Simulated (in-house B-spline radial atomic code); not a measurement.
**Er⁵⁵⁺: excited configurations in jj coupling**

Aim: the energies of several excited configurations of Er⁵⁵⁺ above a reference configuration, each from its own self-consistent run.

The numbers are computed with in-house B-spline radial atomic code version 1 (Dirac-Hartree-Fock, average of configuration, Fermi nucleus, basis-set limit), except any that are marked as measured or tabulated.

### 1 The system

```
element       : erbium (Z = 68)
charge        : +55
electrons     : 13
configuration : 1s2 2s2 2p6 3s2 3p-1
Hamiltonian   : Dirac-Coulomb
nucleus       : Fermi, rms radius 5.252 fm
```

In configurations, a minus sign after the shell means j = l − 1/2 and a plus sign j = l + 1/2; the count of electrons follows.

Settings, as recorded:

```ini
Z = 68
electrons = 13.0
configuration = 1s2 2s2 2p6 3s2 3p-1
hamiltonian = dirac
method = hf
spin_polarised = False
nucleus = fermi
rms_radius = 5.2516
mass_number = 166
atomic_mass = 165.930301067
speed_of_light = 137.035999084
```

This reference run was done before. Its total energy is -9811.999046 hartree, and its levels are (the highest eight at most):

| orbital | occupation | energy (eV) | <r> (bohr) |
| --- | --- | --- | --- |
| 1s1/2 | 2 | -62089.9 | 0.02035 |
| 2s1/2 | 2 | -13867.1 | 0.08449 |
| 2p1/2 | 2 | -13427.8 | 0.07039 |
| 2p3/2 | 4 | -12473.2 | 0.07733 |
| 3s1/2 | 2 | -5593.91 | 0.2047 |
| 3p1/2 | 1 | -5462.54 | 0.1926 |

### 2 Configuration 1s2 2s2 2p6 3s1 3p+1 6d+1

Settings: those of step 1 with these lines changed.

```diff
@@ -2,3 +2,3 @@
 electrons = 13.0
-configuration = 1s2 2s2 2p6 3s2 3p-1
+configuration = 1s2 2s2 2p6 3s1 3p+1 6d+1
 hamiltonian = dirac
```

From the run's result record (rounded, not every field):

```text
{
  "status": "converged",
  "scf [iteration, energy, orbital gradient]": [
    [1, -9605.53090396, 9.94],
    [2, -9641.70774119, 0.468],
    [3, -9641.76758432, 0.224],
    [4, -9641.78123216, 0.107],
    [5, -9641.78525092, 0.00461],
    [6, -9641.78525942, 2.18e-05],
    [7, -9641.78525942, 5.57e-08]
  ],
  "energy [hartree]": {"total": -9641.78525942, "kinetic": 10868.3668448, "nuclear": -21257.3316359, "coulomb": 872.963176762, "exact_exchange": -125.78364504},
  "breit [hartree]": {"gaunt": 11.18085, "retardation": -1.007567, "frequency_dependence": -0.1877682},
  "qed [hartree]": {"self_energy": 9.946121, "uehling": -1.718354, "wichmann_kroll": 0.05983654},
  "recoil [hartree]": 0.0240318,
  "total_with_corrections [hartree]": -9623.48811188,
  "orbitals [hartree, bohr; first row names the columns]": [
    ["name", "occ", "eps", "<r>"],
    ["1s1/2", 2.0, -2287.0064, 0.020351],
    ["2s1/2", 2.0, -513.60963, 0.084477],
    ["2p1/2", 2.0, -497.50835, 0.070342],
    ["2p3/2", 4.0, -462.75437, 0.077225],
    ["3s1/2", 1.0, -208.64019, 0.2038],
    ["3p3/2", 1.0, -194.14194, 0.20186],
    ["6d5/2", 1.0, -44.557297, 0.88831]
  ],
  "sum_r [bohr^k]": {"-1": 312.625, "1": 1.953221, "2": 1.044631},
  "energy_minus_base [hartree]": 170.213787,
  "energy_minus_base_with_corrections [hartree]": 169.814192
}
```

Wall time 0.36 s (1 thread, shared host).

energy_minus_base is the energy less that of the reference run.

### 3 Run with 1s2 2s2 2p6 3s1 3p+1 7d-1

Settings: those of step 2 with these lines changed.

```diff
@@ -2,3 +2,3 @@
 electrons = 13.0
-configuration = 1s2 2s2 2p6 3s1 3p+1 6d+1
+configuration = 1s2 2s2 2p6 3s1 3p+1 7d-1
 hamiltonian = dirac
```

From the record:

```text
{
  "status": "converged",
  "scf [iteration, energy, orbital gradient]": [
    [1, -9593.75596741, 9.94],
    [2, -9629.95333862, 0.468],
    [3, -9630.01309771, 0.224],
    [4, -9630.02672752, 0.107],
    [5, -9630.03074147, 0.00461],
    [6, -9630.03074994, 2.16e-05],
    [7, -9630.03074994, 5.75e-08]
  ],
  "energy [hartree]": {"total": -9630.03074994, "kinetic": 10856.8090179, "nuclear": -21229.2797598, "coulomb": 868.169713274, "exact_exchange": -125.729721248},
  "breit [hartree]": {"gaunt": 11.18094, "retardation": -1.006388, "frequency_dependence": -0.1876386},
  "qed [hartree]": {"self_energy": 9.945672, "uehling": -1.718378, "wichmann_kroll": 0.05983735},
  "recoil [hartree]": 0.02400786,
  "total_with_corrections [hartree]": -9611.73269585,
  "orbitals [hartree, bohr; first row names the columns]": [
    ["name", "occ", "eps", "<r>"],
    ["1s1/2", 2.0, -2287.4202, 0.020351],
    ["2s1/2", 2.0, -514.00887, 0.084474],
    ["2p1/2", 2.0, -497.92716, 0.07034],
    ["2p3/2", 4.0, -463.14721, 0.077223],
    ["3s1/2", 1.0, -208.99345, 0.20377],
    ["3p3/2", 1.0, -194.49336, 0.20182],
    ["7d3/2", 1.0, -32.80271, 1.2259]
  ],
  "sum_r [bohr^k]": {"-1": 312.2125, "1": 2.29073, "2": 1.844149},
  "energy_minus_base [hartree]": 181.968296,
  "energy_minus_base_with_corrections [hartree]": 181.569608
}
```

Run time: 0.37 s. Hardware: 1 thread, shared host.

### 4 1s2 2s2 2p6 3s1 3p-1 5p-1

Settings: those of step 3 with these lines changed.

```diff
@@ -2,3 +2,3 @@
 electrons = 13.0
-configuration = 1s2 2s2 2p6 3s1 3p+1 7d-1
+configuration = 1s2 2s2 2p6 3s1 3p-1 5p-1
 hamiltonian = dirac
```

From the record:

```text
{
  "status": "converged",
  "scf [iteration, energy, orbital gradient]": [
    [1, -9638.5525584, 11.2],
    [2, -9674.48025782, 1.52],
    [3, -9674.4907209, 0.541],
    [4, -9674.49567809, 0.188],
    [5, -9674.50336271, 0.147],
    [6, -9674.50351263, 0.0164],
    [7, -9674.50342442, 0.0312],
    [8, -9674.50343868, 0.00154],
    [9, -9674.50343906, 0.000896],
    [10, -9674.50343908, 7.01e-05],
    [11, -9674.50343908, 2.41e-06],
    [12, -9674.50343908, 4.54e-07]
  ],
  "energy [hartree]": {"total": -9674.50343908, "kinetic": 10928.2835031, "nuclear": -21360.9636089, "coulomb": 884.147501635, "exact_exchange": -125.970834901},
  "breit [hartree]": {"gaunt": 11.33759, "retardation": -1.013038, "frequency_dependence": -0.1738353},
  "qed [hartree]": {"self_energy": 9.936698, "uehling": -1.720562, "wichmann_kroll": 0.05992396},
  "recoil [hartree]": 0.02395967,
  "total_with_corrections [hartree]": -9656.05270409,
  "orbitals [hartree, bohr; first row names the columns]": [
    ["name", "occ", "eps", "<r>"],
    ["1s1/2", 2.0, -2285.6954, 0.020353],
    ["2s1/2", 2.0, -512.71988, 0.084504],
    ["2p1/2", 2.0, -496.89205, 0.070333],
    ["2p3/2", 4.0, -461.70651, 0.077264],
    ["3s1/2", 1.0, -207.97885, 0.2039],
    ["3p1/2", 1.0, -199.9936, 0.19323],
    ["5p1/2", 1.0, -70.913668, 0.59771]
  ],
  "sum_r [bohr^k]": {"-1": 314.149, "1": 1.65427, "2": 0.5539837},
  "energy_minus_base [hartree]": 137.495607,
  "energy_minus_base_with_corrections [hartree]": 137.2496
}
```

Run time: 0.39 s. Hardware: 1 thread, shared host.

### 5 1s2 2s2 2p-2 2p+3 3s2 3p-1 6d-1

Settings: those of step 4 with these lines changed.

```diff
@@ -2,3 +2,3 @@
 electrons = 13.0
-configuration = 1s2 2s2 2p6 3s1 3p-1 5p-1
+configuration = 1s2 2s2 2p-2 2p+3 3s2 3p-1 6d-1
 hamiltonian = dirac
```

From the record:

```text
{
  "status": "converged",
  "scf [iteration, energy, orbital gradient]": [
    [1, -9363.51416611, 11.3],
    [2, -9398.7098171, 0.433],
    [3, -9398.74873664, 0.208],
    [4, -9398.75775953, 0.1],
    [5, -9398.76047618, 0.00366],
    [6, -9398.76048005, 4.96e-06],
    [7, -9398.76048005, 3.93e-08]
  ],
  "energy [hartree]": {"total": -9398.76048005, "kinetic": 10670.344601, "nuclear": -20762.5666429, "coulomb": 808.802428256, "exact_exchange": -115.340866362},
  "breit [hartree]": {"gaunt": 10.63281, "retardation": -0.9040545, "frequency_dependence": -0.1284863},
  "qed [hartree]": {"self_energy": 10.05084, "uehling": -1.749033, "wichmann_kroll": 0.06087602},
  "recoil [hartree]": 0.0240856,
  "total_with_corrections [hartree]": -9380.77343783,
  "orbitals [hartree, bohr; first row names the columns]": [
    ["name", "occ", "eps", "<r>"],
    ["1s1/2", 2.0, -2294.9032, 0.020342],
    ["2s1/2", 2.0, -517.79924, 0.084112],
    ["2p1/2", 2.0, -503.30151, 0.06996],
    ["2p3/2", 3.0, -467.87837, 0.076829],
    ["3s1/2", 2.0, -209.70651, 0.20285],
    ["3p1/2", 1.0, -205.28903, 0.19044],
    ["6d3/2", 1.0, -44.953783, 0.88]
  ],
  "sum_r [bohr^k]": {"-1": 305.3494, "1": 2.055447, "2": 1.061972},
  "energy_minus_base [hartree]": 413.238566,
  "energy_minus_base_with_corrections [hartree]": 412.528866
}
```

Run time: 0.33 s. Hardware: 1 thread, shared host.

### 6 Run with 1s2 2s2 2p6 3s2 6d-1

Settings: those of step 5 with these lines changed.

```diff
@@ -2,3 +2,3 @@
 electrons = 13.0
-configuration = 1s2 2s2 2p-2 2p+3 3s2 3p-1 6d-1
+configuration = 1s2 2s2 2p6 3s2 6d-1
 hamiltonian = dirac
```

From the record:

```text
{
  "status": "converged",
  "scf [iteration, energy, orbital gradient]": [
    [1, -9619.83624709, 9.96],
    [2, -9656.04307194, 0.336],
    [3, -9656.07806903, 0.162],
    [4, -9656.08622642, 0.0779],
    [5, -9656.08870179, 0.00284],
    [6, -9656.0887048, 8.81e-06],
    [7, -9656.0887048, 8.27e-08]
  ],
  "energy [hartree]": {"total": -9656.0887048, "kinetic": 10906.735225, "nuclear": -21309.2671297, "coulomb": 876.406540935, "exact_exchange": -129.963341101},
  "breit [hartree]": {"gaunt": 11.16331, "retardation": -0.9861424, "frequency_dependence": -0.1742146},
  "qed [hartree]": {"self_energy": 10.08772, "uehling": -1.744485, "wichmann_kroll": 0.06072096},
  "recoil [hartree]": 0.02439683,
  "total_with_corrections [hartree]": -9637.65739866,
  "orbitals [hartree, bohr; first row names the columns]": [
    ["name", "occ", "eps", "<r>"],
    ["1s1/2", 2.0, -2287.1526, 0.02035],
    ["2s1/2", 2.0, -513.86084, 0.084387],
    ["2p1/2", 2.0, -497.69144, 0.070328],
    ["2p3/2", 4.0, -462.7667, 0.077225],
    ["3s1/2", 2.0, -208.17499, 0.20394],
    ["6d3/2", 1.0, -44.819047, 0.88266]
  ],
  "sum_r [bohr^k]": {"-1": 313.389, "1": 1.949572, "2": 1.03399},
  "energy_minus_base [hartree]": 155.910342,
  "energy_minus_base_with_corrections [hartree]": 155.644906
}
```

Run time: 0.32 s. Hardware: 1 thread, shared host.

### 7 Configuration 1s2 2s2 2p6 3s2 3p+1

Settings: those of step 6 with these lines changed.

```diff
@@ -2,3 +2,3 @@
 electrons = 13.0
-configuration = 1s2 2s2 2p6 3s2 6d-1
+configuration = 1s2 2s2 2p6 3s2 3p+1
 hamiltonian = dirac
```

From the record:

```text
{
  "status": "converged",
  "scf [iteration, energy, orbital gradient]": [
    [1, -9767.20014166, 9.89],
    [2, -9802.82775258, 0.465],
    [3, -9802.88259041, 0.223],
    [4, -9802.89514351, 0.107],
    [5, -9802.89885917, 0.00443],
    [6, -9802.89886639, 2.12e-05],
    [7, -9802.89886639, 6.1e-08]
  ],
  "energy [hartree]": {"total": -9802.89886639, "kinetic": 11058.0914016, "nuclear": -21654.7762916, "coulomb": 925.720825702, "exact_exchange": -131.934802134},
  "breit [hartree]": {"gaunt": 11.36123, "retardation": -1.026906, "frequency_dependence": -0.1856709},
  "qed [hartree]": {"self_energy": 10.10281, "uehling": -1.743614, "wichmann_kroll": 0.06069581},
  "recoil [hartree]": 0.02453426,
  "total_with_corrections [hartree]": -9784.30578463,
  "orbitals [hartree, bohr; first row names the columns]": [
    ["name", "occ", "eps", "<r>"],
    ["1s1/2", 2.0, -2282.2474, 0.020352],
    ["2s1/2", 2.0, -509.84574, 0.08447],
    ["2p1/2", 2.0, -493.44576, 0.070409],
    ["2p3/2", 4.0, -458.75635, 0.077305],
    ["3s1/2", 2.0, -205.68384, 0.20468],
    ["3p3/2", 1.0, -191.64196, 0.20275]
  ],
  "sum_r [bohr^k]": {"-1": 318.4701, "1": 1.271788, "2": 0.2023491},
  "energy_minus_base [hartree]": 9.10017993,
  "energy_minus_base_with_corrections [hartree]": 8.99651964
}
```

Run time: 0.21 s. Hardware: 1 thread, shared host.

### 8 All configurations in order

| net move | configuration | energy above the reference (eV) | with Breit, QED, recoil (eV) | largest <r> (bohr) |
| --- | --- | --- | --- | --- |
| 3p1/2 → 3p3/2 | 1s2 2s2 2p6 3s2 3p+1 | 247.63 | 244.81 | 0.205 |
| 3s → 5p1/2 | 1s2 2s2 2p6 3s1 3p-1 5p-1 | 3741.45 | 3734.75 | 0.598 |
| 3p1/2 → 6d3/2 | 1s2 2s2 2p6 3s2 6d-1 | 4242.54 | 4235.31 | 0.883 |
| 3p1/2, 3s → 3p3/2, 6d5/2 | 1s2 2s2 2p6 3s1 3p+1 6d+1 | 4631.75 | 4620.88 | 0.888 |
| 3p1/2, 3s → 3p3/2, 7d3/2 | 1s2 2s2 2p6 3s1 3p+1 7d-1 | 4951.61 | 4940.76 | 1.23 |
| 2p3/2 → 6d3/2 | 1s2 2s2 2p-2 2p+3 3s2 3p-1 6d-1 | 11244.8 | 11225.5 | 0.880 |

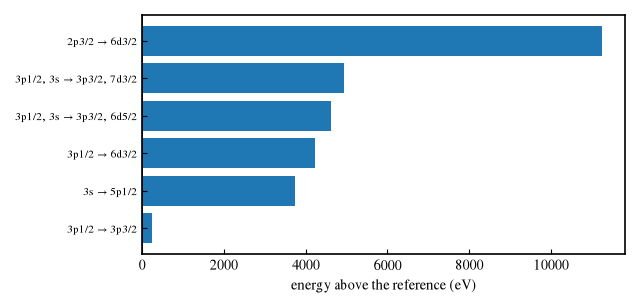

Energy of each configuration above the reference.

What this shows: The lowest of them is 3p1/2 → 3p3/2 at 247.63 eV and the highest 2p3/2 → 6d3/2 at 11244.8 eV. 1 of them lies more than 2 % above the ionisation threshold that Koopmans' theorem gives (5462.54 eV), where such states can decay by emitting an electron. Two partly filled shells share a symmetry and can mix in the average, which may lower the energy, for: 3s → 5p1/2. These are averages over configurations, without correlation, not spectroscopic levels.
